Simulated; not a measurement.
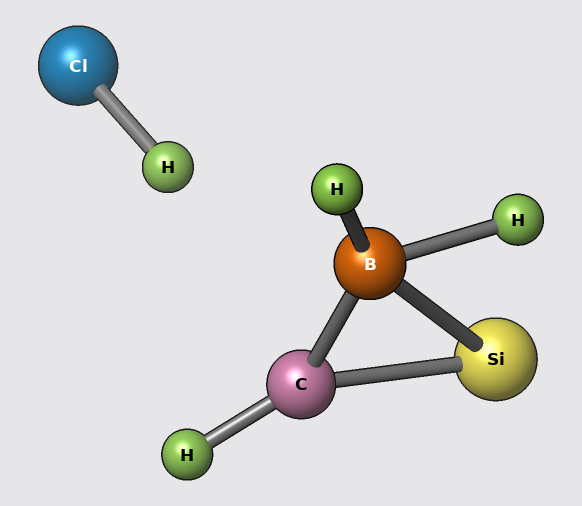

Computed geometry: PBE0-D4/def2-TZVP optimisation. No frequency run is at hand to confirm it as a minimum.

Describe the molecule.

Formula CH4BClSi. Judged by distances it falls into 2 fragments: CH3BSi, HCl. The point group is C1.

The PBE0-D4/def2-TZVP run behind this (8 atoms in its input) took 2.9 min of wall time on 2 threads of Arm Neoverse V2. The host was shared, and the program was a development build.
